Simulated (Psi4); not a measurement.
## Molecular dynamics of C$_{2}$H$_{5}$P (part 1 of 2)

C$_{2}$H$_{5}$P (1-phosphapropene), SMILES CC=P, computed with BLYP/cc-pVTZ, RKS, dispersion D4 (Psi4 1.11).

The geometry comes from this level: GFN2-xTB.

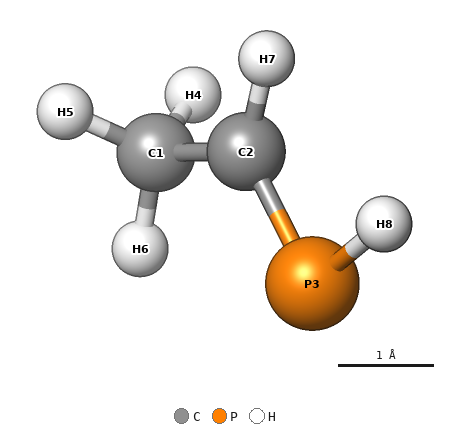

**Figure 1.** The structure as given in the input (ball-and-stick view, seen at a tilt; atoms are numbered from 1 in the order of the input). Bond lengths as drawn: C–C 1.49 Å, C–H 1.08 to 1.09 Å, C–P 1.67 Å and H–P 1.40 Å.

Input (run_ase.py):
```python
import numpy as np
from ase.calculators.psi4 import Psi4
from ase.io import read
from ase import units
from ase.md.velocitydistribution import MaxwellBoltzmannDistribution, Stationary
from ase.md.verlet import VelocityVerlet

a = read('c2h5p.xyz')
calc = Psi4(atoms=a, method='blyp-d4', basis='cc-pVTZ', memory='1600MB', num_threads=1, charge=0, multiplicity=1, label='c2h5p')
a.calc = calc

MaxwellBoltzmannDistribution(a, temperature_K=100.0, rng=np.random.default_rng(438))
Stationary(a)
dyn = VelocityVerlet(a, 0.5 * units.fs)
def show():
    ep, ek = a.get_potential_energy(), a.get_kinetic_energy()
    print(f'step {dyn.nsteps:3d}  Epot {ep:14.6f}  Ekin {ek:9.6f}  Etot {ep + ek:14.6f} eV  T {a.get_temperature():7.1f} K')
dyn.attach(show)
dyn.run(25)
```

File c2h5p.xyz:
```
8
C2H5P
C     -0.288830     0.990390    -0.215910
C      0.098600    -0.443050    -0.114550
P      0.503170    -1.178460     1.333820
H     -1.291840     1.082420    -0.636080
H      0.391570     1.519930    -0.884960
H     -0.270510     1.474030     0.758510
H      0.101940    -0.989910    -1.048870
H      0.755910    -2.455350     0.808030
```

Hardware: 1 thread of Intel Xeon (Granite Rapids), 16 GiB of memory available, shared host.

Run as:
```bash
python run_ase.py
```

What the program printed:
```
gradient() will perform analytic gradient computation.

   => Loading Basis Set <=

    Name: CC-PVTZ
    Role: ORBITAL
    Keyword: BASIS

   => BLYP-D4(BJ,EEQ)ATM: Empirical Dispersion <=

        a1 =       0.444889
        a2 =       4.093301
       alp =      16.000000
        s6 =       1.000000
        s8 =       2.340767
        s9 =       1.000000
        ga =       3.000000
        gc =       2.000000
        wf =       6.000000

         ---------------------------------------------------------
                                   SCF
                              RKS Reference
                        1 Threads,   1525 MiB Core
         ---------------------------------------------------------

  ==> Geometry <==

    Molecular point group: c1
    Full point group: C1

    Geometry (in Angstrom), charge = 0, multiplicity = 1:

       Center              X                  Y                   Z               Mass
    ------------   -----------------  -----------------  -----------------  -----------------
         C           -0.491560635394     1.481060592197    -0.803941757858    12.000000000000
         C           -0.118253068732     0.044201389148    -0.741400951985    12.000000000000
         P            0.276781744253    -0.693928626938     0.730628026671    30.973761998420
         H           -1.485886096618     1.624538734725    -1.262402859262     1.007825032230
         H            0.192656495682     2.064014994248    -1.419249297088     1.007825032230
         H           -0.525218087202     1.919367682076     0.178889994806     1.007825032230
         H           -0.059674879502    -0.509927650935    -1.692888027753     1.007825032230
         H            0.632660922678    -1.932328831663     0.141190378632     1.007825032230

  Running in c1 symmetry.

  Rotational constants: A =      1.33730  B =      0.18578  C =      0.16814 [cm^-1]
  Rotational constants: A =  40091.19063  B =   5569.64903  C =   5040.56700 [MHz]
  Nuclear repulsion =   96.141575499440748

  Charge       = 0
  Multiplicity = 1
  Electrons    = 32
  Nalpha       = 16
  Nbeta        = 16

  ==> Algorithm <==

  SCF Algorithm Type is DF.
  DIIS enabled.
  MOM disabled.
  Fractional occupation disabled.
  Guess Type is SAD.
  Energy threshold   = 1.00e-08
  Density threshold  = 1.00e-08
  Integral threshold = 1.00e-12

  ==> Primary Basis <==

  Basis Set: CC-PVTZ
    Blend: CC-PVTZ
    Number of shells: 62
    Number of basis functions: 164
    Number of Cartesian functions: 184
    Spherical Harmonics?: true
    Max angular momentum: 3

  ==> DFT Potential <==

   => LibXC <=

    Version 7.1.2

   => Composite Functional: BLYP-D4BJEEQATM <=

    BLYP GGA Exchange-Correlation Functional

    Deriv               =              1
    GGA                 =           TRUE
    Meta                =          FALSE

    Exchange Hybrid     =          FALSE
    MP2 Hybrid          =          FALSE

   => Exchange Functionals <=

    1.0000     XC_GGA_X_B88

   => Correlation Functionals <=

    1.0000     XC_GGA_C_LYP

   => LibXC Density Thresholds  <==

    XC_GGA_C_LYP:  1.00E-14
    XC_GGA_X_B88:  1.00E-15

   => Molecular Quadrature <=

    Radial Scheme          =       TREUTLER
    Pruning Scheme         =           NONE
    Nuclear Scheme         =       TREUTLER

    Blocking Scheme        =         OCTREE
    BS radius alpha        =              1
    Pruning alpha          =              1
    Radial Points          =             75
    Spherical Points       =            302
    Total Points           =         172628
    Total Blocks           =           1361
    Max Points             =            256
    Max Functions          =            164
    Weights Tolerance      =       1.00E-15

   => Loading Basis Set <=

    Name: (CC-PVTZ AUX)
    Role: JKFIT
    Keyword: DF_BASIS_SCF

  ==> Integral Setup <==

  DFHelper Memory: AOs need 0.092 GiB; user supplied 0.409 GiB.
  SCF_SUBTYPE=INCORE selected. In-core MEM_DF algorithm will be used.
  Using in-core AOs.

  ==> MemDFJK: Density-Fitted J/K Matrices <==

    J tasked:                   Yes
    K tasked:                    No
    wK tasked:                   No
    Memory [MiB]:               418
    Algorithm:                 Core
    Schwarz Cutoff:           1E-12
    Mask sparsity (%):       1.6508
    Fitting Condition:        1E-10

   => Auxiliary Basis Set <=

  Basis Set: (CC-PVTZ AUX)
    Blend: CC-PVTZ-JKFIT
    Number of shells: 137
    Number of basis functions: 429
    Number of Cartesian functions: 512
    Spherical Harmonics?: true
    Max angular momentum: 4

  Cached 100.0% of DFT collocation blocks in 0.709 [GiB].

  Minimum eigenvalue in the overlap matrix is 8.5000829833E-04.
  Reciprocal condition number of the overlap matrix is 1.1855826791E-04.
    Using symmetric orthogonalization.

  ==> Pre-Iterations <==

  SCF Guess: Superposition of Atomic Densities via on-the-fly atomic UHF (no occupation information).

   -------------------------
    Irrep   Nso     Nmo
   -------------------------
     A        164     164
   -------------------------
    Total     164     164
   -------------------------

  ==> Iterations <==

                           Total Energy        Delta E     RMS |[F,P]|

   @DF-RKS iter SAD:  -420.05900049557766   -4.20059e+02   0.00000e+00
   @DF-RKS iter   1:  -419.84386273164051    2.15138e-01   7.02429e-03 DIIS/ADIIS
   @DF-RKS iter   2:  -414.99762120827609    4.84624e+00   1.41420e-02 DIIS/ADIIS
   @DF-RKS iter   3:  -420.39889224399764   -5.40127e+00   2.56499e-03 DIIS/ADIIS
   @DF-RKS iter   4:  -420.42696723955032   -2.80750e-02   2.51474e-03 DIIS/ADIIS
   @DF-RKS iter   5:  -420.53836848026287   -1.11401e-01   6.44303e-04 DIIS/ADIIS
   @DF-RKS iter   6:  -420.54384598045192   -5.47750e-03   1.81540e-04 DIIS/ADIIS
   @DF-RKS iter   7:  -420.54435603736886   -5.10057e-04   3.40439e-05 DIIS
   @DF-RKS iter   8:  -420.54437016394650   -1.41266e-05   1.38425e-05 DIIS
   @DF-RKS iter   9:  -420.54437350557379   -3.34163e-06   3.50147e-06 DIIS
   @DF-RKS iter  10:  -420.54437375059354   -2.45020e-07   6.03668e-07 DIIS
   @DF-RKS iter  11:  -420.54437375657216   -5.97862e-09   7.84956e-08 DIIS
   @DF-RKS iter  12:  -420.54437375667698   -1.04819e-10   2.39386e-08 DIIS
   @DF-RKS iter  13:  -420.54437375668772   -1.07434e-11   8.15078e-09 DIIS
  Energy and wave function converged.

  ==> Post-Iterations <==

   Electrons on quadrature grid:
      Ntotal   =   32.0000127251 ; deviation = 1.273e-05

    Orbital Energies [Eh]
    ---------------------

    Doubly Occupied:

       1A    -76.378413     2A     -9.936484     3A     -9.913357
       4A     -6.293540     5A     -4.519533     6A     -4.518879
       7A     -4.514637     8A     -0.700554     9A     -0.590027
      10A     -0.479249    11A     -0.408047    12A     -0.372182
      13A     -0.344020    14A     -0.308123    15A     -0.240347
      16A     -0.219796

    Virtual:

      17A     -0.082605    18A     -0.002625    19A      0.041944
      20A      0.061482    21A      0.066133    22A      0.083242
      23A      0.116251    24A      0.148416    25A      0.179092
      26A      0.201062    27A      0.219205    28A      0.237940
      29A      0.249126    30A      0.273972    31A      0.294879
      32A      0.308119    33A      0.324069    34A      0.336067
      35A      0.354347    36A      0.377879    37A      0.412243
      38A      0.425085    39A      0.430183    40A      0.433660
      41A      0.441272    42A      0.505623    43A      0.540413
      44A      0.550220    45A      0.593738    46A      0.632565
      47A      0.692606    48A      0.743404    49A      0.773728
      50A      0.787336    51A      0.845000    52A      0.846702
      53A      0.939506    54A      0.942644    55A      0.943798
      56A      0.946300    57A      0.987130    58A      0.998460
      59A      1.019508    60A      1.074841    61A      1.085752
      62A      1.108705    63A      1.160048    64A      1.207045
      65A      1.228837    66A      1.244377    67A      1.265590
      68A      1.274905    69A      1.284608    70A      1.354065
      71A      1.378783    72A      1.383220    73A      1.422115
      74A      1.459040    75A      1.502167    76A      1.516242
      77A      1.527748    78A      1.567257    79A      1.574307
      80A      1.618567    81A      1.652695    82A      1.778550
      83A      1.864659    84A      1.929814    85A      2.082324
      86A      2.137415    87A      2.163640    88A      2.172946
      89A      2.185350    90A      2.282512    91A      2.335888
      92A      2.393274    93A      2.458208    94A      2.477353
      95A      2.581920    96A      2.620843    97A      2.673099
      98A      2.715845    99A      2.726147   100A      2.757173
     101A      2.806811   102A      2.838862   103A      2.870365
     104A      2.894851   105A      2.922706   106A      2.963664
     107A      3.022150   108A      3.030311   109A      3.095768
     110A      3.102348   111A      3.183273   112A      3.205594
     113A      3.212596   114A      3.262794   115A      3.277759
     116A      3.325507   117A      3.339849   118A      3.351127
     119A      3.386926   120A      3.392775   121A      3.433560
     122A      3.494057   123A      3.508325   124A      3.629650
     125A      3.641047   126A      3.650023   127A      3.692509
     128A      3.700017   129A      3.756757   130A      3.795854
     131A      3.842074   132A      3.857125   133A      3.898700
     134A      3.906459   135A      3.913112   136A      3.961127
     137A      4.005574   138A      4.051442   139A      4.073303
     140A      4.083644   141A      4.195960   142A      4.240560
     143A      4.305248   144A      4.324578   145A      4.379037
     146A      4.593271   147A      4.640852   148A      4.726977
     149A      4.762883   150A      4.790430   151A      4.905930
     152A      5.011451   153A      5.028595   154A      5.065888
     155A      5.105820   156A      5.231252   157A      5.233654
     158A      5.294947   159A      5.328456   160A      5.462374
     161A      5.751102   162A      5.774569   163A     10.016609
     164A     13.125923

    Final Occupation by Irrep:
              A
    DOCC [    16 ]
    NA   [    16 ]
    NB   [    16 ]

  @DF-RKS Final Energy:  -420.54437375668772

   => Energetics <=

    Nuclear Repulsion Energy =             96.1415754994407479
    One-Electron Energy =                -768.2313825514146401
    Two-Electron Energy =                 287.4200395468849365
    DFT Exchange-Correlation Energy =     -35.8636145169847467
    Empirical Dispersion Energy =          -0.0109917346139987
    VV10 Nonlocal Energy =                  0.0000000000000000
    Total Energy =                       -420.5443737566877189

Computation Completed

Properties will be evaluated at   0.000000,   0.000000,   0.000000 [a0]

Properties computed using the SCF density matrix

 Multipole Moments:

 ------------------------------------------------------------------------------------
     Multipole            Electronic (a.u.)      Nuclear  (a.u.)        Total (a.u.)
 ------------------------------------------------------------------------------------

 L = 1.  Multiply by 2.5417464519 to convert [e a0] to [Debye]
 Dipole X            :          1.3248310           -1.4222413           -0.0974103
 Dipole Y            :         -3.3906046            3.6061784            0.2155738
 Dipole Z            :          3.9902644           -4.4731625           -0.4828981
 Magnitude           :                                                    0.5377280

 ------------------------------------------------------------------------------------

	total time  =          8 seconds =       0.13 minutes

         ------------------------------------------------------------
                                   SCF GRAD
         ------------------------------------------------------------

  ==> Geometry <==

    Molecular point group: c1
    Full point group: C1

    Geometry (in Angstrom), charge = 0, multiplicity = 1:
```

Run time: the Psi4 run behind this (8 atoms in its input) took 4.8 min (wall time) on one thread of Intel Xeon 6975P-C (Granite Rapids). The machine was shared with other jobs, which can slow a run.
